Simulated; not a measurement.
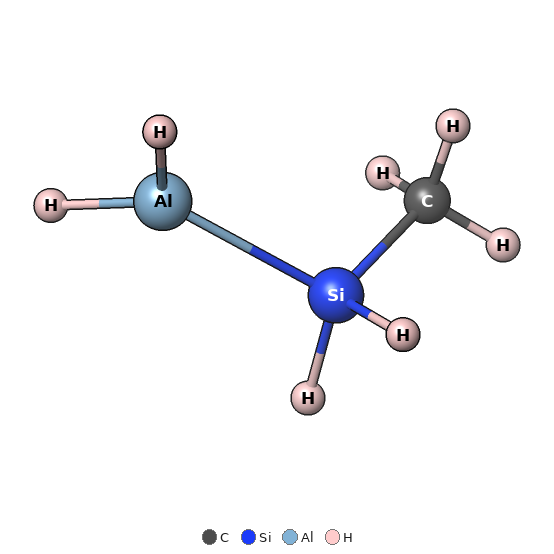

Source: calculation with the program.

The picture shows a molecular structure as a ball-and-stick model.

What does the picture show?

It has 10 atoms: 1 carbon, 7 hydrogen, 1 aluminium and 1 silicon (CH7AlSi). SMILES: `C[SiH2][AlH2]`. Among its groups: Si–H bond. This geometry has Cs symmetry. Coordination: 1 C tetrahedral; 1 Si tetrahedral; 1 Al trigonal planar.

The PBE0-D4/def2-TZVP relaxation behind this (10 atoms in its input) took 22 s of wall time on 2 threads of Arm Neoverse V2. The host was shared, and the program was a development build.
